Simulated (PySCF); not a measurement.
# C3H3N3O: runs on many settings, part 2 of 2

PySCF 2.14.0. Atoms count from 0.

### Step 6. J couplings: B97-2/pcSseg-1

The job: settings as JSON, then the geometry in Å.

```
{"job": {"kind": "j", "xc": "B97-2", "basis": "pcSseg-1", "scf": {"aux": "def2-universal-jkfit"}, "grid": 3}, "charge": 0, "multiplicity": 1}
O     -2.447564     0.939445     0.327613
C     -1.866065    -0.026015    -0.096973
C     -0.419443    -0.184172    -0.107246
C      0.576763     0.675591     0.338978
N      1.716827     0.013528     0.079581
N      1.449146    -1.169328    -0.485423
N      0.195591    -1.292898    -0.598465
H     -2.394632    -0.895544    -0.526183
H      0.529987     1.643638     0.789782
H      2.668274     0.300410     0.255806
```

With the program's defaults for keys left out, this is: B97-2/pcSseg-1 indirect spin-spin coupling, non-relativistic, gas phase.

Log:

```text
final grid: 127568 points
cycle   1  E = -355.2402635582  dE =  1.574e+00  |g| = 8.335e-01  |ddm| = 3.201e+00
cycle   2  E = -354.7036263777  dE =  5.366e-01  |g| = 1.783e+00  |ddm| = 3.419e+00
cycle   3  E = -355.3846552760  dE = -6.810e-01  |g| = 1.087e-01  |ddm| = 2.741e+00
cycle   4  E = -355.3840948551  dE =  5.604e-04  |g| = 1.239e-01  |ddm| = 2.224e-01
cycle   5  E = -355.3874986786  dE = -3.404e-03  |g| = 2.406e-02  |ddm| = 1.114e-01
cycle   6  E = -355.3876064809  dE = -1.078e-04  |g| = 7.585e-03  |ddm| = 1.778e-02
cycle   7  E = -355.3876177377  dE = -1.126e-05  |g| = 2.157e-03  |ddm| = 7.260e-03
cycle   8  E = -355.3876185710  dE = -8.334e-07  |g| = 7.226e-04  |ddm| = 2.262e-03
cycle   9  E = -355.3876186750  dE = -1.039e-07  |g| = 1.945e-04  |ddm| = 9.052e-04
cycle  10  E = -355.3876186806  dE = -5.598e-09  |g| = 1.094e-04  |ddm| = 2.612e-04
cycle  11  E = -355.3876186832  dE = -2.646e-09  |g| = 1.885e-05  |ddm| = 1.050e-04
cycle  12  E = -355.3876186833  dE = -7.719e-11  |g| = 6.183e-06  |ddm| = 2.040e-05
converged SCF energy = -355.3876186833

Indirect spin-spin couplings (Hz)
  i      j    bonds     total        FC       PSO       DSO        SD
  0 O    1 C    1      7.482   -11.918    19.463    -0.063         -
  0 O    2 C    2     -1.410    -2.145     0.716     0.019         -
  0 O    3 C    3     -1.907    -1.274    -0.631    -0.001         -
  0 O    4 N    4      0.201    -0.049     0.126    -0.016     0.140
  0 O    5 N    4      0.503    -0.062     0.387    -0.022     0.199
  0 O    6 N    3      1.133     0.372     0.323    -0.021     0.458
  0 O    7 H    2     -0.752    -4.054     2.897     0.405         -
  0 O    8 H    4      0.330     0.303     0.069    -0.041         -
  1 C    2 C    1     78.927    81.201    -2.608     0.335         -
  1 C    3 C    2      4.051     3.596     0.451     0.004         -
  1 C    4 N    3     -0.918    -0.758    -0.161     0.031    -0.030
  1 C    5 N    3     -1.472    -1.214    -0.205     0.037    -0.090
  1 C    6 N    2     -8.082    -8.117     0.020    -0.015     0.030
  1 C    7 H    1    171.692   171.390    -0.773     1.076         -
  1 C    8 H    3      0.307     0.399     0.021    -0.113         -
  2 C    3 C    1     79.972    86.224    -6.575     0.323         -
  2 C    4 N    2     -8.538    -8.093    -0.166    -0.014    -0.265
  2 C    5 N    2      2.257     1.389     0.686     0.014     0.168
  2 C    6 N    1     -1.564    -6.029     4.907    -0.124    -0.319
  2 C    7 H    2     21.162    21.560    -0.406     0.009         -
  2 C    8 H    2      4.361     5.332    -0.640    -0.331         -
  2 C    9 H    3      4.694     4.894     0.557    -0.757         -
  3 C    4 N    1    -23.293   -26.837     4.018    -0.115    -0.360
  3 C    5 N    2     -1.209    -1.765     1.200     0.022    -0.666
  3 C    6 N    2      1.311     0.558     0.407     0.009     0.337
  3 C    7 H    3      4.288     4.207     0.512    -0.431         -
  3 C    8 H    1    175.300   174.399    -0.113     1.014         -
  3 C    9 H    2      7.765     8.920    -0.394    -0.761         -
  4 N    5 N    1    -14.584   -11.488    -3.200     0.047     0.057
  4 N    6 N    2     -0.650     0.293    -1.036    -0.008     0.101
  4 N    7 H    4     -0.167    -0.264    -0.084     0.153     0.028
  4 N    8 H    2     -2.760    -3.343     0.431     0.153    -0.001
  4 N    9 H    1    -96.056   -94.035    -1.223    -0.432    -0.366
  5 N    6 N    1    -12.618    -7.990    -5.086     0.039     0.420
  5 N    8 H    3      0.063    -0.202     0.024     0.287    -0.047
  5 N    9 H    2     -5.759    -7.034     0.944     0.239     0.092
  6 N    7 H    3      0.339     0.199     0.248    -0.099    -0.009
  6 N    8 H    3     -0.784    -1.029    -0.049     0.266     0.028
  6 N    9 H    3      0.382    -0.249     0.216     0.377     0.039
  7 H    8 H    4     -0.623    -0.352     1.537    -1.808         -
  7 H    9 H    5      0.404     0.705     1.454    -1.754         -
  8 H    9 H    3      0.363     0.711     0.973    -1.321         -
```

Wall time 16 s (1 thread of Arm Neoverse V2, shared host); peak memory 0.59 GiB.

The basis is not made for couplings: without tight functions at the nuclei these values are rough.

Couplings of 1 Hz or more over one to four bonds, nine at most for each number (isotopes 13C, 1H, 15N, 17O):

```
 pair  bonds  J (Hz)  Fermi contact (Hz)  dihedral (°)
C3–H8      1   175.3               174.4             –
C1–H7      1   171.7               171.4             –
N4–H9      1   -96.1               -94.0             –
C2–C3      1    80.0                86.2             –
C1–C2      1    78.9                81.2             –
C3–N4      1   -23.3               -26.8             –
N4–N5      1   -14.6               -11.5             –
N5–N6      1   -12.6                -8.0             –
O0–C1      1     7.5               -11.9             –
C2–H7      2    21.2                21.6             –
C2–N4      2    -8.5                -8.1             –
C1–N6      2    -8.1                -8.1             –
C3–H9      2     7.8                 8.9             –
N5–H9      2    -5.8                -7.0             –
C2–H8      2     4.4                 5.3             –
C1–C3      2     4.1                 3.6             –
N4–H8      2    -2.8                -3.3             –
C2–N5      2     2.3                 1.4             –
C2–H9      3     4.7                 4.9           180
C3–H7      3     4.3                 4.2          -180
O0–C3      3    -1.9                -1.3             0
C1–N5      3    -1.5                -1.2          -180
O0–N6      3     1.1                 0.4          -180
```

The spin-dipole term was solved for some atoms only; pairs without it lack that part.

The response was solved for the nuclei of C, H, N alone, so couplings that need other nuclei can be missing.

Quadrupole couplings from the field gradients of the same density:

| atom | isotope | eQq/h (MHz) | η |
| --- | --- | --- | --- |
| O0 | 17O | 12.2 | 0.47 |
| N6 | 14N | -5.319 | 0.04 |
| N5 | 14N | -5.267 | 0.60 |
| N4 | 14N | -2.785 | 0.43 |

Shifts (PBE0/pcSseg-1, scaled to CDCl3 for protons on carbon, raw for the others) and these couplings together give the proton spectrum at 500 MHz below.

1H NMR δ 11.34 (br s, 1H), 10.07 (s, 1H), 8.01 (s, 1H).

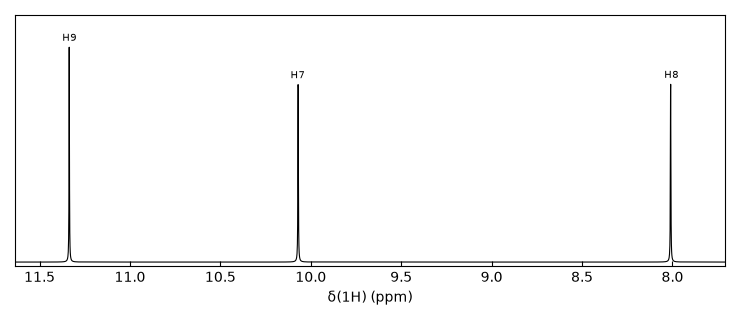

Simulated proton spectrum at 500 MHz, by exact diagonalisation of each spin system; lines 1.2 Hz wide, exchangeable protons uncoupled.

### Step 7. Run by run: NMR shifts

Shifts (ppm) of some atoms, chosen among heavy atoms and hydrogens apart, with basis size and wall time:

| run | C2 | H9 | H7 | O0 | N5 | N6 | N4 | functions | time |
| --- | --- | --- | --- | --- | --- | --- | --- | --- | --- |
| PBE0/pcSseg-1 | 152.1 | 11.34 | 10.57 | 669.5 | 401.3 | 396.1 | 253.1 | 134 | 13 s |
| PBE0/pcseg-1 | 155.9 | 11.21 | 10.53 | 632.4 | 386.2 | 380.5 | 242.6 | 113 | 7.5 s |

### Step 8. Summary of results

This closing draws on all 2 parts.

| quantity | value |
| --- | --- |
| 13C shifts against TMS (PBE0/pcSseg-1) | 191.2, 152.1, 131.3 ppm |
| 1H shifts against TMS (PBE0/pcSseg-1) | 11.34, 10.57, 8.38 ppm |
| 17O shifts against H2O (PBE0/pcSseg-1) | 669.5 ppm |
| 15N shifts against NH3 (PBE0/pcSseg-1) | 401.3, 396.1, 253.1 ppm |
| potential on the surface of density 0.002 e/bohr³, 1st and 99th percentile | -1.59 V and 3.03 V |
| lowest singlet (PBE0/def2-SVPD) | 3.86 eV (322 nm), f = 0.000 |
| brightest single state of those computed | state 3, 5.75 eV, f = 0.210 |
| lowest triplet | 3.28 eV |
| largest coupling of the table (B97-2/pcSseg-1) | 1J(C,H) C3–H8, 175.3 Hz |
| range of the shift of O0 | 632.4 to 669.5 ppm |
| property runs in this session | 5, of which 1 failed and 0 gave unsound results |

**Reading.** Single values in the summary come from the first sound run of each kind (PBE0/pcSseg-1; PBE0/def2-SVPD; B97-2/pcSseg-1), which need not be the best level. C1 (aldehyde carbonyl carbon) lies farthest downfield among carbon, at 191.2 ppm; the double bond to the heteroatom, with no lone-pair donor beside it, deshields it most. At PBE0/pcSseg-1: The widest tensor belongs to O0: span 1370 ppm, with a paramagnetic part of -733 ppm. NICS(1)zz of -33 ppm above the planar ring from C2 marks a diatropic (aromatic) ring current. At PBE0/pcSseg-1, counted by nearest atom on the grid, the HOMO lies on O0 66 %; H7 13 %, the LUMO on C1 27 %; O0 23 %. The first singlet state (HOMO→LUMO 0.95) lies at 3.86 eV and is dark; of the 6 states computed, the strongest absorption comes from state 3 at 5.75 eV. The lowest triplet lies 0.57 eV below the lowest singlet (triplets in Tamm-Dancoff, singlets in full TDDFT). In the run at B97-2/pcSseg-1, the largest coupling of the table is C3–H8, 175.3 Hz, of which the Fermi-contact term gives 174.4 Hz. Couplings across rotatable bonds belong to this one conformer; where others are populated, the observed values are averages. Across the 2 runs the shift of O0 moves most, between 632.4 (PBE0/pcseg-1) and 669.5 ppm (PBE0/pcSseg-1). Couplings from bases without tight functions are rough.
